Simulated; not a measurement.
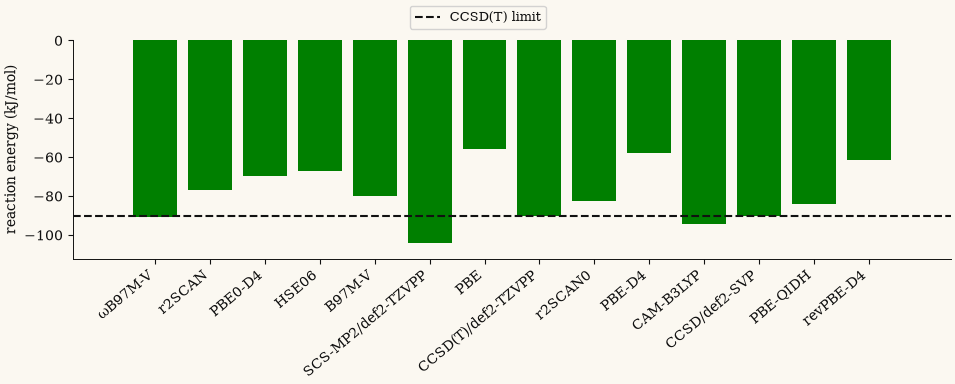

Electronic reaction energy of BSi₂H₇O (B[SiH](O)[SiH3]) + C₂H₆OSi (CC[Si]O) [singlet] → C₂H₈OSi₂ (CC[Si]O[SiH3]) [singlet] + BSiH₅O (B[SiH2]O) (SMILES in brackets) at several levels (functionals in def2-TZVPP unless a basis is named), isolated molecules at PBE0-D4 triple-zeta geometries, minima by their frequencies, no zero-point or thermal terms. The line is frozen-core CCSD(T) at the basis limit (MP2 extrapolated from triple and quadruple zeta, plus CCSD(T) less MP2 in a smaller set). PBE-QIDH holds a correlation term that converges slowly with the basis, so part of the distance to the limit is basis error. No dispersion term is added to r2SCAN, HSE06, PBE, r2SCAN0, CAM-B3LYP and PBE-QIDH. The distance of SCS-MP2/def2-TZVPP, CCSD(T)/def2-TZVPP and CCSD/def2-SVP to the limit includes basis error.

**What range do the values span, the line included?**

From −103.9 kJ/mol (SCS-MP2/def2-TZVPP) to −56.0 kJ/mol (PBE).

**What do zero-point energy and temperature add?**

Zero-point change −3.8 kJ/mol; at 298.15 K and 1 bar the CCSD(T) limit plus thermal terms gives an enthalpy of reaction of −94.0 and a free energy of −95.5 kJ/mol (harmonic PBE0-D4 modes, ideal gas).

Known limits of this run: one conformer of each flexible molecule.
